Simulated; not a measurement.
# The perfect (6,0) C nanotube, part 2 of 3

Aim: is the (6,0) C nanotube a metal or a semiconductor?

DFT PBE, plane waves, PAW; relaxation of a wire's period (the session's first sound run).

So far. Step 2 (The relaxed wire): The cell's length comes to 4.263 Å with spin left out.

## Step 3: The perfect wire

This step: DFT PBE, plane waves, PAW; channels and complex bands of a perfect wire.

At the relaxed period the Bloch states of the perfect wire are found at each energy: those that move forward count the open channels, and those that decay describe how a disturbance dies away inside the wire itself. An energy step of 0.035 eV is under the 0.039 eV that the program asks for its thermal average at 300 K.

Contents of input.yaml:

```yaml
crystal:
  lattice:
    - [11.497, 0.0, 0.0]
    - [0.0, 11.497, 0.0]
    - [0.0, 0.0, 4.2629278984]
  atoms:
    - { symbol: C, position: [0.289673195, 0.500014012, 0.001308716] }
    - { symbol: C, position: [0.394845077, 0.682171396, 0.001296688] }
    - { symbol: C, position: [0.394845077, 0.317856628, 0.001296688] }
    - { symbol: C, position: [0.605182947, 0.682171396, 0.001296688] }
    - { symbol: C, position: [0.605182947, 0.317856628, 0.001296688] }
    - { symbol: C, position: [0.710354829, 0.500014012, 0.001308716] }
    - { symbol: C, position: [0.289673195, 0.500014012, 0.332024617] }
    - { symbol: C, position: [0.394845077, 0.682171396, 0.332036645] }
    - { symbol: C, position: [0.394845077, 0.317856628, 0.332036645] }
    - { symbol: C, position: [0.605182947, 0.682171396, 0.332036645] }
    - { symbol: C, position: [0.605182947, 0.317856628, 0.332036645] }
    - { symbol: C, position: [0.710354829, 0.500014012, 0.332024617] }
    - { symbol: C, position: [0.317856628, 0.605182947, 0.501296688] }
    - { symbol: C, position: [0.317856628, 0.394845077, 0.501296688] }
    - { symbol: C, position: [0.500014012, 0.710354829, 0.501308716] }
    - { symbol: C, position: [0.500014012, 0.289673195, 0.501308716] }
    - { symbol: C, position: [0.682171396, 0.605182947, 0.501296688] }
    - { symbol: C, position: [0.682171396, 0.394845077, 0.501296688] }
    - { symbol: C, position: [0.317856628, 0.605182947, 0.832036645] }
    - { symbol: C, position: [0.317856628, 0.394845077, 0.832036645] }
    - { symbol: C, position: [0.500014012, 0.710354829, 0.832024617] }
    - { symbol: C, position: [0.500014012, 0.289673195, 0.832024617] }
    - { symbol: C, position: [0.682171396, 0.605182947, 0.832036645] }
    - { symbol: C, position: [0.682171396, 0.394845077, 0.832036645] }
kpoints:
  mp_grid: { grid: [1, 1, 19] }
  band_path: { path: ["Γ", Z], npoints: 50 }
scf:
  occupations: { method: fermi_dirac, width: 0.05 }
hamiltonian:
  xc: pbe
output:
  transmission:
    e_range: [-2, 2]
    de: 0.035
    kmesh: [1, 1]
    reduced_basis: true
    leads: [[0, 0]]
  dos: { e_range: [-5, 4] }
  write_potential: true
  write_density: true
  volumetric_format: npy
  elf: true
```

Launch:

```sh
$ dft run input.yaml --threads 8 --pin off --max-ram 16384MiB --backend cpu --events-out ev --progress --plain --runs-dir out
```

Numbers of over 12 decimals in the logs are rounded to 6 here.

The program printed:

```text
[...]
Crystal: 24 atoms, lattice volume = 563.478 Å³
Basis set: ecut = 420 eV, 10983 PW (Γ)
Bands: 72, of which v1, the nominal top of the filled ones, is band 48 counted from 1 (47 counted from 0)
Symmetry: 16 space group operations
[...]
k-points: 10 of 19
[...]
SCF iter   1: F=—  HF=-6014.116849 eV  |F-HF|=—  |Δ(HF+E_count)|=         —  Δρ=4.25e-3  dr2=6.58e-2  ethr=1.77e-3  ⟨swp⟩=13.5  Hψ=5298  notcnv=0  defer=60
[...]
SCF iter   6: F=-6014.155020 eV  HF=-6014.155020 eV  |F-HF|=3.73e-8  |Δ(HF+E_count)|=   1.10e-6  Δρ=2.72e-6  dr2=6.62e-8  ethr=1.04e-10  ⟨swp⟩=17.4  Hψ=4650  notcnv=0
SCF 1 converged in 6 iterations: F = -6014.155020 eV  dr2 = 6.62e-8
[...]
NSCF: frozen V_eff on 51 k-points
transmission: 6 of 6 steps passed
WARN: The output density's exchange-correlation potential varies sharply where the density is thin. Do not read a vacuum level from v_tot or v_xc, or from such a field of the output density. On a cell that repeats whose density bears no net charge and no dipole along the vacuum's axis use v_es (v_loc + v_h of the components); under efield.dipole_correction with no amplitude use v_es + v_field, which holds any externa [...]
SCF converged after 6 iterations
Free energy (F): -6014.155020 eV
[...]
Internal energy: -6014.133915 eV  (E = F + TS)
E sigma→0 (E₀):  -6014.144468 eV
Entropy (-TS):   -0.021105 eV (-0.879 meV/atom)
Fermi energy:    -0.337476 eV
[...]
--- Band table (eV; the first three rows and the last of 10) ---
  k-point 0: bands = [... 44 lower, -1.6967, -1.6967, -0.8923, -0.0769, -0.0658, 0.0179, 0.0179, 0.3015, ... 20 higher]
  k-point 1: bands = [... 44 lower, -1.8471, -1.8471, -0.7358, -0.3193, -0.3127, 0.1687, 0.1687, 0.5339, ... 20 higher]
  k-point 2: bands = [... 44 lower, -2.1976, -2.1976, -0.6930, -0.6884, -0.3815, 0.5206, 0.5206, 0.8789, ... 20 higher]
  k-point 9: bands = [... 44 lower, -3.2472, -3.2445, -1.8922, -1.8922, 2.0472, 2.0472, 2.5026, 2.8812, ... 20 higher]
--- Transmission ---
  basis      : 1161 plane waves across, 6 finite elements along
  points     : 1, standing for a mesh of 1 x 1
  filling    : by the input's occupations and mesh, since the crystals that have channels conduct as metals do. If one of these is a semiconductor, that mesh has misplaced its level
  energies   : 115 from -2.000000 to 1.990000 eV about the Fermi level, 0.035000 eV apart; the leads are filled to 0.000000 eV, and channels, transmission and decay are at -0.005000 eV
  crystal 0  : C24, at the sites [0, 0], period 4.2629 Å: whole cells are its period
    offset         : up to 0.0000 Å between an atom of the period and one for which it stands
    filled         : 0.4 meV under the level at which it is neutral
    channels       : 3.000000e0 a spin
    conductance    : 1.7585e14 S/m² at 300 K; may be off by some 0.0 % by where its bands' edges are placed, 0.0 % from the distance to neutral
```

Elapsed: 14 min, on 8 threads of Intel Xeon Platinum 8559C (Emerald Rapids), shared host; peak memory 11 GiB; 58 min of CPU time.

This step gave:

```yaml
energy_at_zero_smearing: -6014.1445 eV
channels_at_the_energy_nearest_the_fermi_level_one_spin: 3
conductance_of_the_lead_as_this_run_defines_it: 3.000 G₀
band_gap: 0 eV
```

The open channels of the lead, one spin by energy, zero at the Fermi level:

| energy (eV) | open channels of the lead, one spin |
| --- | --- |
| -2.0000 | 4 |
| -1.7550 | 6 |
| -1.5100 | 4 |
| -1.2650 | 2 |
| -0.9850 | 2 |
| -0.7400 | 2 |
| -0.4950 | 3 |
| -0.2500 | 3 |
| -0.0050 | 3 |
| 0.2400 | 3 |
| 0.4850 | 3 |
| 0.7650 | 5 |
| 1.0100 | 5 |
| 1.2550 | 5 |
| 1.5000 | 5 |
| 1.7450 | 5 |

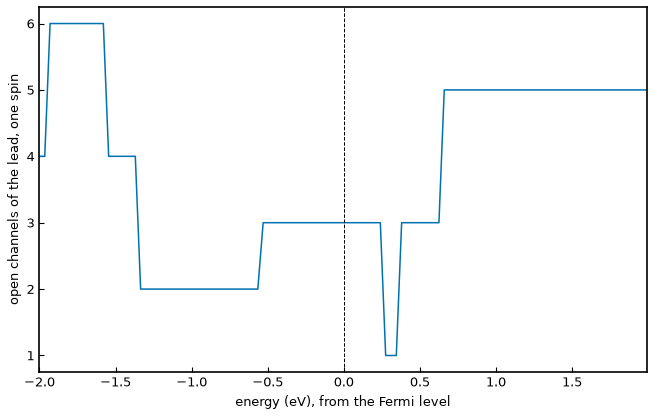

Open channels of the lead, one spin against energy.

The slowest values at each energy, most degenerate partners merged, listed up to 1.5 1/Å. The Im kz of the slowest decaying states by energy, zero at the Fermi level:

| energy (eV) | decay 1 (Å⁻¹) | decay 2 (Å⁻¹) | decay 3 (Å⁻¹) | decay 4 (Å⁻¹) |
| --- | --- | --- | --- | --- |
| -2.000 | 0.0669 | 0.204 | 0.296 | 0.304 |
| -1.510 | 0.114 | 0.140 | 0.362 | 0.365 |
| -0.985 | 0.103 | 0.104 | 0.405 | 0.410 |
| -0.495 | 0.125 | 0.446 | 0.447 | 0.468 |
| -0.005 | 0.102 | 0.469 | 0.476 | 0.486 |
| 0.485 | 0.0366 | 0.0377 | 0.476 | 0.484 |
| 1.010 | 0.438 | 0.494 | 0.525 | 0.527 |
| 1.500 | 0.375 | 0.497 | 0.530 | 0.542 |

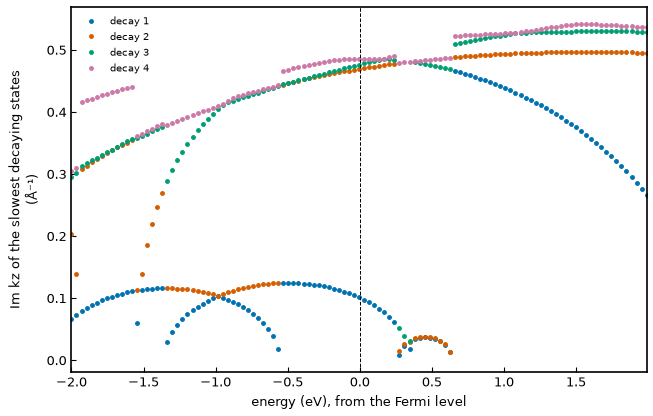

Im kz of the slowest decaying states, plotted against energy.

The electronic bands at the labelled points (eV, zero at the Fermi level):

| point | band 45 | band 46 | band 47 | band 48 | band 49 | band 50 | band 51 | band 52 |
| --- | --- | --- | --- | --- | --- | --- | --- | --- |
| Γ | -1.36 | -1.36 | -0.55 | 0.26 | 0.27 | 0.36 | 0.36 | 0.64 |
| Z | -3.05 | -3.05 | -1.55 | -1.55 | 2.38 | 2.38 | 3.03 | 3.03 |

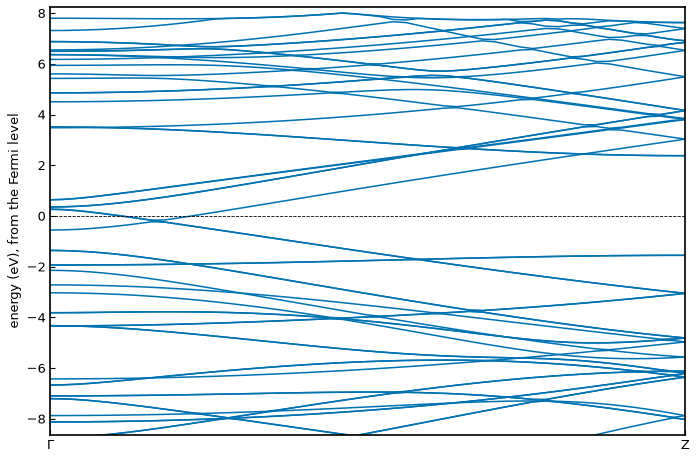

Electronic bands along the path.

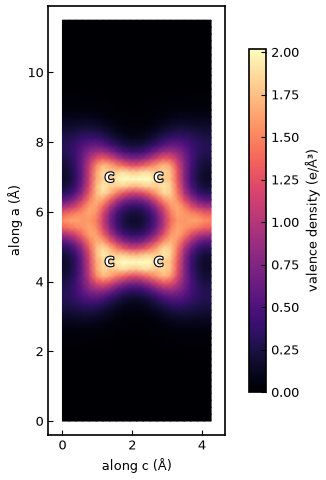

Valence density in the ca plane at fractional y = 0.318, with atoms of C within 0.2 Å of it. It is the smooth field of the valence electrons, not physical close to the nuclei. The map starts off the cell's origin, so that atoms lie inside it.

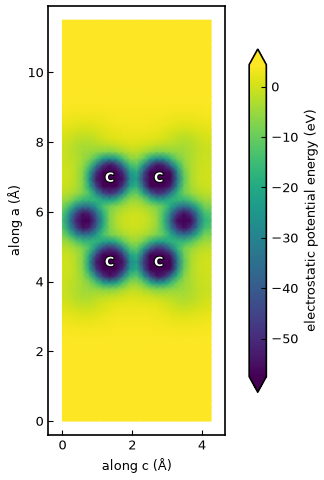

Electrostatic potential energy in the ca plane at fractional y = 0.318, with atoms of C within 0.2 Å of it. With pseudopotentials it is smooth inside the atoms' cores, unlike the true potential. The map starts off the cell's origin, so that atoms lie inside it.

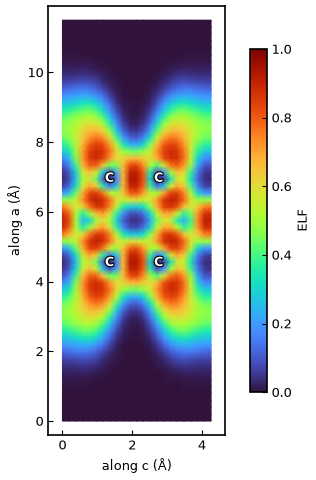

ELF in the ca plane at fractional y = 0.318, with atoms of C within 0.2 Å of it. It is the smooth field of the valence electrons, not physical close to the nuclei. The map starts off the cell's origin, so that atoms lie inside it.

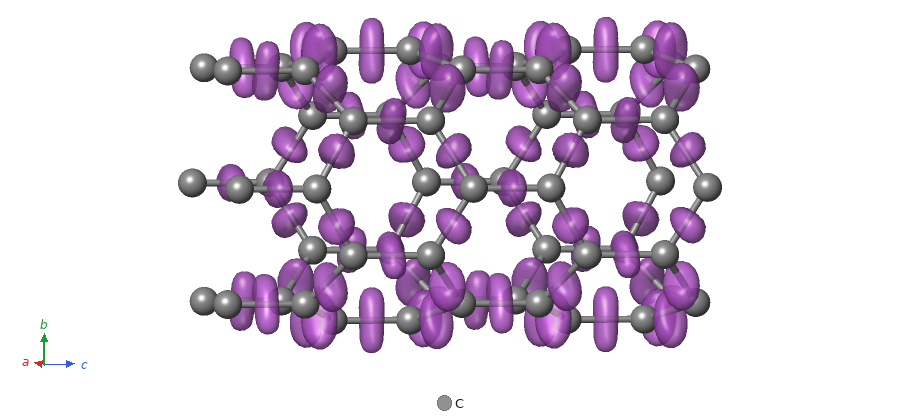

Surface of ELF = 0.85. 1×1×2 cells are drawn.

By hand: the program gives 1.7585 × 10^14 S/m² over the cell's cross-section of 132.18 Å² = 1.322 × 10^-18 m², so one cell conducts 2.324 × 10^-4 S. Divided by G0 = 2e²/h = 7.748 × 10^-5 S this is 3.00 G0, a resistance of 4.30 kΩ.

At the computed energy nearest the Fermi level there are 3 channels a spin, and the thermal average gives 3.00 G₀.

## Step 4: Levels at the same atoms, level LDA, cutoff 420 eV

This step: DFT LDA, plane waves, PAW; bands of a perfect wire at the PBE geometry.

The atoms stay at the PBE geometry and the functional changes. At fixed atoms LDA and the gradient-corrected functionals usually give like bands; this run checks that. Against the first PBE run of this kind, the mesh along the wire has 15 points against 19.

Edit input.yaml of step 3 so:

```diff
@@ -31,3 +31,3 @@
 kpoints:
-  mp_grid: { grid: [1, 1, 19] }
+  mp_grid: { grid: [1, 1, 15] }
   band_path: { path: ["Γ", Z], npoints: 50 }
@@ -36,14 +36,2 @@
 hamiltonian:
-  xc: pbe
-output:
-  transmission:
-    e_range: [-2, 2]
-    de: 0.035
-    kmesh: [1, 1]
-    reduced_basis: true
-    leads: [[0, 0]]
-  dos: { e_range: [-5, 4] }
-  write_potential: true
-  write_density: true
-  volumetric_format: npy
-  elf: true
+  xc: lda
```

The program printed:

```text
[...]
Crystal: 24 atoms, lattice volume = 563.478 Å³
Basis set: ecut = 420 eV, 10983 PW (Γ)
Bands: 72, of which v1, the nominal top of the filled ones, is band 48 counted from 1 (47 counted from 0)
Symmetry: 16 space group operations
[...]
k-points: 8 of 15
[...]
SCF iter   1: F=—  HF=-5822.473042 eV  |F-HF|=—  |Δ(HF+E_count)|=         —  Δρ=4.63e-3  dr2=6.53e-2  ethr=1.77e-3  ⟨swp⟩=14.4  Hψ=4282  notcnv=0  defer=40
[...]
SCF iter   6: F=-5822.480845 eV  HF=-5822.480845 eV  |F-HF|=5.48e-8  |Δ(HF+E_count)|=   1.53e-7  Δρ=1.87e-6  dr2=7.31e-8  ethr=1.04e-10  ⟨swp⟩=16.9  Hψ=3251  notcnv=0
SCF 1 converged in 6 iterations: F = -5822.480845 eV  dr2 = 7.31e-8
[...]
SCF converged after 6 iterations
Free energy (F): -5822.480845 eV
[...]
Internal energy: -5822.463892 eV  (E = F + TS)
E sigma→0 (E₀):  -5822.472368 eV
Entropy (-TS):   -0.016953 eV (-0.706 meV/atom)
Fermi energy:    -0.625853 eV
[...]
--- Band table (eV; the first three rows and the last of 8) ---
  k-point 0: bands = [... 44 lower, -1.9536, -1.9536, -1.1562, -0.3476, -0.3374, -0.2581, -0.2581, 0.0367, ... 20 higher]
  k-point 1: bands = [... 44 lower, -2.1869, -2.1869, -0.9146, -0.6814, -0.6759, -0.0249, -0.0249, 0.3533, ... 20 higher]
  k-point 2: bands = [... 44 lower, -2.4839, -2.4839, -1.1639, -1.1603, -0.4180, 0.4717, 0.4717, 0.7884, ... 20 higher]
  k-point 7: bands = [... 44 lower, -3.4713, -3.4688, -2.1508, -2.1508, 1.7407, 1.7407, 2.1920, 2.6684, ... 20 higher]
```

Run time: 7.1 s. Hardware: 8 threads; peak memory 2.4 GiB.

This step gave:

```yaml
energy_at_zero_smearing: -5822.4724 eV
```

The electronic bands at the labelled points (eV, zero at the Fermi level):

| point | band 45 | band 46 | band 47 | band 48 | band 49 | band 50 | band 51 | band 52 |
| --- | --- | --- | --- | --- | --- | --- | --- | --- |
| Γ | -1.33 | -1.33 | -0.53 | 0.28 | 0.29 | 0.37 | 0.37 | 0.66 |
| Z | -3.03 | -3.03 | -1.52 | -1.52 | 2.35 | 2.35 | 3.06 | 3.06 |

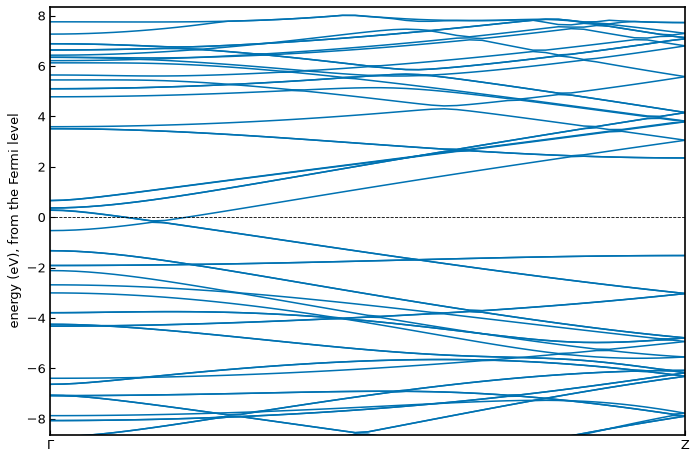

Electronic bands along the path.

Bands cross the Fermi level, as under PBE at the relaxed period.

## Step 5: Another level of theory, level PBEsol, cutoff 420 eV

This step: DFT PBEsol, plane waves, PAW; bands of a perfect wire at the PBE geometry.

The atoms stay at the PBE geometry and the functional changes. At fixed atoms LDA and the gradient-corrected functionals usually give like bands; this run checks that. Against the first PBE run of this kind, the mesh along the wire has 15 points against 19.

Edit input.yaml of step 4 so:

```diff
@@ -36,2 +36,2 @@
 hamiltonian:
-  xc: lda
+  xc: pbesol
```

The program printed:

```text
[...]
Crystal: 24 atoms, lattice volume = 563.478 Å³
Basis set: ecut = 420 eV, 10983 PW (Γ)
Bands: 72, of which v1, the nominal top of the filled ones, is band 48 counted from 1 (47 counted from 0)
Symmetry: 16 space group operations
[...]
k-points: 8 of 15
[...]
--- Band table (eV; the first three rows and the last of 8) ---
  k-point 0: bands = [... 44 lower, -1.7562, -1.7562, -0.9684, -0.1255, -0.1151, -0.0470, -0.0470, 0.2471, ... 20 higher]
  k-point 1: bands = [... 44 lower, -1.9894, -1.9894, -0.7264, -0.4672, -0.4617, 0.1866, 0.1866, 0.5723, ... 20 higher]
  k-point 2: bands = [... 44 lower, -2.2734, -2.2734, -0.9545, -0.9509, -0.2297, 0.6850, 0.6850, 1.0144, ... 20 higher]
  k-point 7: bands = [... 44 lower, -3.2717, -3.2691, -1.9446, -1.9446, 1.9847, 1.9847, 2.3853, 2.8650, ... 20 higher]
[key lines of the parts left out:]
SCF converged after 6 iterations
Free energy (F): -5912.107120 eV
Fermi energy:    -0.412965 eV
```

The job ended after 7.2 s (8 threads; peak memory 2.4 GiB; 54 s of CPU time).

The electronic bands at the labelled points (eV, zero at the Fermi level):

| point | band 45 | band 46 | band 47 | band 48 | band 49 | band 50 | band 51 | band 52 |
| --- | --- | --- | --- | --- | --- | --- | --- | --- |
| Γ | -1.34 | -1.34 | -0.56 | 0.29 | 0.30 | 0.37 | 0.37 | 0.66 |
| Z | -3.04 | -3.04 | -1.53 | -1.53 | 2.39 | 2.39 | 3.04 | 3.04 |

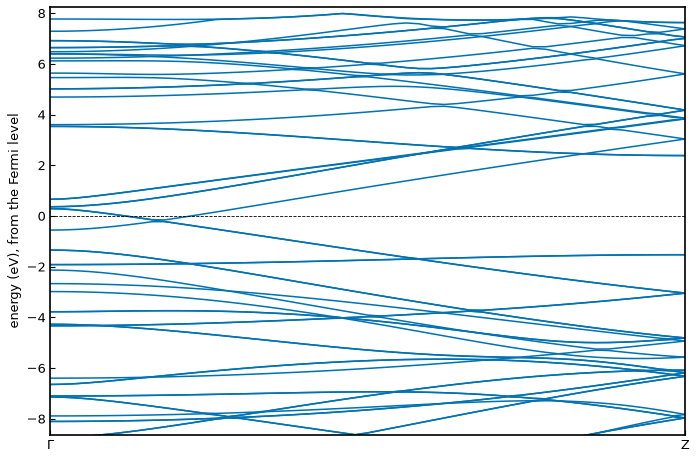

Electronic bands along the path.

Bands cross the Fermi level, as under PBE at the relaxed period.

## Step 6: Levels at the same atoms, level r2SCAN, cutoff 500 eV

This step: DFT r2SCAN, plane waves, PAW; bands of a perfect wire at the PBE geometry.

The atoms stay at the PBE geometry and the functional changes. r2SCAN also reads the kinetic-energy density; it often gives larger moments and wider gaps than PBE, at a higher cost. Against the first PBE run of this kind, the cutoff is 500 eV against 420 and the mesh along the wire has 15 points against 19.

Edit input.yaml of step 5 so:

```diff
@@ -36,2 +36,2 @@
 hamiltonian:
-  xc: pbesol
+  xc: r2scan
```

The program printed:

```text
[...]
Crystal: 24 atoms, lattice volume = 563.478 Å³
Basis set: ecut = 500 eV, 14303 PW (Γ), exchange–correlation on 360×360×128 points (64 copies of the dense FFT grid, shifted against one another)
Bands: 72, of which v1, the nominal top of the filled ones, is band 48 counted from 1 (47 counted from 0)
Symmetry: 16 space group operations
[...]
k-points: 8 of 15
[...]
--- Band table (eV; the first three rows and the last of 8) ---
  k-point 0: bands = [... 44 lower, -1.8346, -1.8346, -0.9635, -0.1026, -0.0927, 0.0103, 0.0103, 0.2975, ... 20 higher]
  k-point 1: bands = [... 44 lower, -2.0777, -2.0777, -0.7129, -0.4663, -0.4610, 0.2550, 0.2550, 0.6452, ... 20 higher]
  k-point 2: bands = [... 44 lower, -2.3864, -2.3864, -0.9844, -0.9810, -0.1932, 0.7808, 0.7808, 1.1193, ... 20 higher]
  k-point 7: bands = [... 44 lower, -3.4368, -3.4344, -2.0522, -2.0522, 2.1836, 2.1836, 2.5668, 3.0716, ... 20 higher]
[key lines of the parts left out:]
SCF converged after 7 iterations
Free energy (F): -6030.723539 eV
Fermi energy:    -0.410378 eV
```

Wall time 12 s (8 threads); peak memory 3.6 GiB.

The electronic bands at the labelled points (eV, zero at the Fermi level):

| point | band 45 | band 46 | band 47 | band 48 | band 49 | band 50 | band 51 | band 52 |
| --- | --- | --- | --- | --- | --- | --- | --- | --- |
| Γ | -1.42 | -1.42 | -0.55 | 0.31 | 0.32 | 0.42 | 0.42 | 0.71 |
| Z | -3.22 | -3.22 | -1.64 | -1.64 | 2.58 | 2.58 | 3.23 | 3.23 |

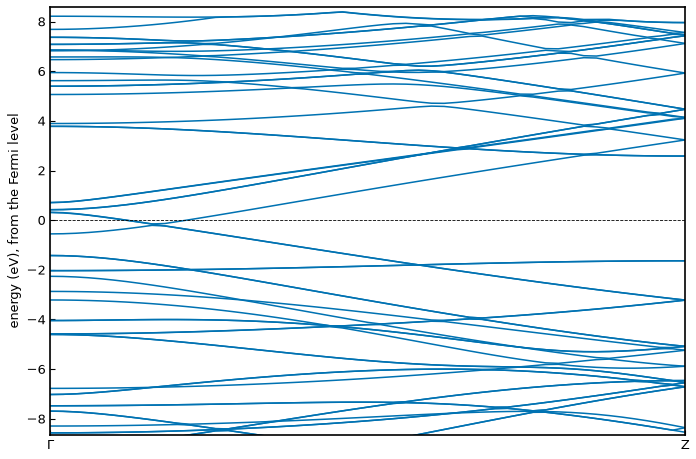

Electronic bands along the path.

Bands cross the Fermi level, as under PBE at the relaxed period.

[end of part 2 of 3]

[Logs are printed without paths, hosts, clocks, repeated set-up lines and the standing remarks that a program may print on its own settings, such as how far it seeks lower states.]

[Hosts, paths, dates, database ids (printed as entryN), source tags and the programs' standing remarks are cut or masked in the printed files.]
